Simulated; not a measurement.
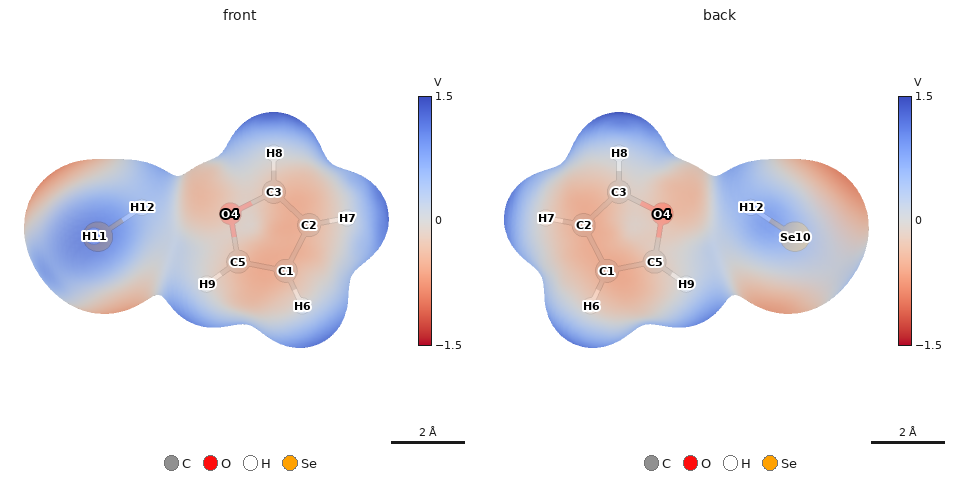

Figure 1: C4H4O···H2Se (SMILES c1ccoc1.[SeH2]). The electrostatic potential painted on the density surface at 0.002 e/bohr³, seen from the front and from behind; the colour scale runs from red (negative) to blue (positive).

Geometry: PBE0-D4/def2-TZVP.

These are results of RKS PBE0-D4/def2-TZVPPD, not measurements.

```yaml
atoms:
  - { symbol: C, position_ang: [0.6804, -0.9378, -1.3555] }
  - { symbol: C, position_ang: [-0.0445, 0.0280, -2.1168] }
  - { symbol: C, position_ang: [-0.7302, 0.7724, -1.2198] }
  - { symbol: O, position_ang: [-0.4845, 0.3405, 0.0383] }
  - { symbol: C, position_ang: [0.3754, -0.7001, -0.0595] }
  - { symbol: H, position_ang: [1.3398, -1.7057, -1.7266] }
  - { symbol: H, position_ang: [-0.0524, 0.1491, -3.1880] }
  - { symbol: H, position_ang: [-1.4054, 1.6068, -1.3108] }
  - { symbol: H, position_ang: [0.6683, -1.1556, 0.8723] }
  - { symbol: Se, position_ang: [-0.3678, 0.0510, 3.7687] }
  - { symbol: H, position_ang: [0.8011, 0.9358, 3.8191] }
  - { symbol: H, position_ang: [-0.7801, 0.6156, 2.4785] }
```

Describe the electrostatic potential map.

The most negative region (about −0.8 V) lies over Se10, the most positive (about +1.3 V) over H8.

Run time: the PBE0-D4/def2-TZVPPD run behind this (12 atoms in its input) needed 4.3 s on one NVIDIA H100 GPU, with 2 threads of AMD EPYC 7R13. Command: `dft run in.yaml --threads 2 --pin off --events-out ev --progress --plain --max-ram 32768MiB --backend cuda --devices 0, --max-vram 18GiB`. The host and GPU were shared with other jobs. The program was a development build.
